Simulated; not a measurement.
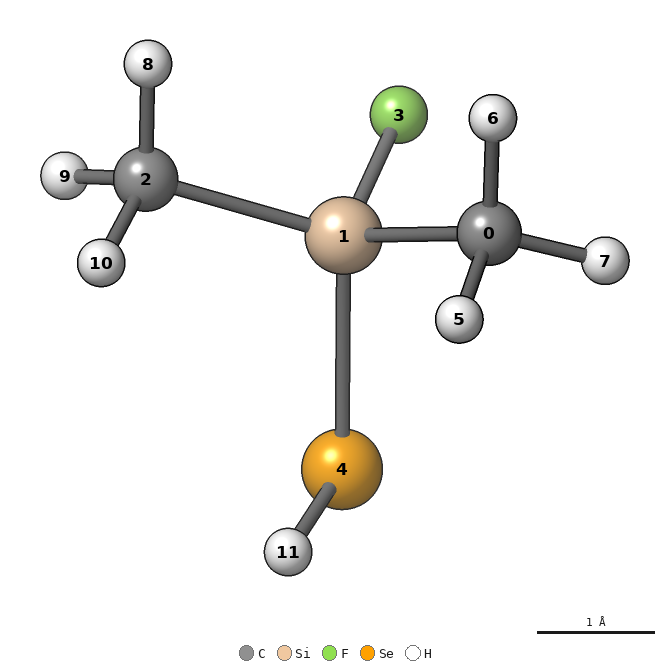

The picture shows the input geometry. Atoms are numbered from 0, in the order of the input.

The calculation was set up as follows.

```yaml
crystal:
  periodic: [false, false, false]
  atoms:
    - {symbol: C, position_ang: [-1.492718, -0.620558, -0.235836]}
    - {symbol: Si, position_ang: [0.100522, 0.282761, -0.522663]}
    - {symbol: C, position_ang: [1.523657, -0.465438, 0.400181]}
    - {symbol: F, position_ang: [0.432439, 0.239480, -2.091879]}
    - {symbol: Se, position_ang: [-0.102522, 2.521997, -0.099787]}
    - {symbol: H, position_ang: [-1.784698, -0.560867, 0.815807]}
    - {symbol: H, position_ang: [-1.388930, -1.676595, -0.501185]}
    - {symbol: H, position_ang: [-2.294516, -0.186287, -0.835746]}
    - {symbol: H, position_ang: [1.639934, -1.520635, 0.136675]}
    - {symbol: H, position_ang: [2.452250, 0.058076, 0.165742]}
    - {symbol: H, position_ang: [1.359515, -0.400302, 1.478888]}
    - {symbol: H, position_ang: [-0.367833, 2.273268, 1.323804]}
basis:
  gaussian: {orbitals: "6-31G*"}
hamiltonian: {xc: {name: BLYP}, dispersion: d3bjatm}
md: {timestep: 0.5 fs, n_steps: 30, ensemble: nvt_nose_hoover, temperature: 1500, initial_velocities: maxwell_boltzmann, seed: 575}
```

It was started with:

```sh
dft run in.yaml --threads 2 --pin off --events-out ev --progress --plain --max-ram 32768MiB --backend cpu
```

Result (its end):

```
mean field -78125.06874447 eV, -2871.0433212858 hartree, gradient 1.1e-5 eV, S^2 0.000000; 1 other end points of the search recorded, 0 dependent functions left out
the calculation of the forces begins
reference -78125.06907143 eV, -2871.0433333012 hartree; 38, 38 occupied and 75, 75 virtual orbitals, 1348 factors
md step    30: t =    15.00 fs  T =   808.6 K  F+E_penalty+E_count = -78125.68590697 eV  E_kin = 1.045169 eV  conserved = -78124.64964390 eV  (29 SCF iters, 3 dispersion substeps)
Total energy: -78125.68623392 eV, -2871.0660136046 hartree
Atom 0 at    -1.520279    -0.665143    -0.284478 Å, force    -1.924184    -0.272301    -0.807570 eV/Å
Atom 1 at     0.034192     0.268707    -0.535907 Å, force     2.851714    -0.069676    -0.004997 eV/Å
Atom 2 at     1.582536    -0.394696     0.490194 Å, force     1.473891     1.497891    -5.351263 eV/Å
Atom 3 at     0.417400     0.217330    -2.129826 Å, force    -0.298752     0.069222    -0.026217 eV/Å
Atom 4 at    -0.091504     2.520664    -0.091759 Å, force    -0.765422     0.865924    -1.014574 eV/Å
Atom 5 at    -1.604460    -1.010461     0.762355 Å, force    -0.368240     0.298814    -0.078119 eV/Å
Atom 6 at    -1.564830    -1.571876    -0.920968 Å, force     0.423284    -0.055370     0.132824 eV/Å
Atom 7 at    -2.450994    -0.093413    -0.670311 Å, force     1.181155    -0.437550     1.032326 eV/Å
Atom 8 at     2.049115    -1.303455     0.168363 Å, force    -0.368545    -1.400463    -0.144069 eV/Å
Atom 9 at     2.485060     0.237093     0.573153 Å, force    -0.465685     0.751940    -0.396388 eV/Å
Atom 10 at     1.180258    -0.391161     1.374602 Å, force    -2.109215    -0.813925     5.894913 eV/Å
Atom 11 at     0.416720     2.721730     1.259107 Å, force     0.369999    -0.434506     0.763134 eV/Å
Dipole moment:    -0.092852    -0.418069     0.438397 e Å
```

The calculation finished and met its thresholds.

Run time: the run behind this (12 atoms in its input) needed 60 s of wall time on 2 threads of AMD EPYC 7R13. The host was shared, so the time is rough. The program was a development build.
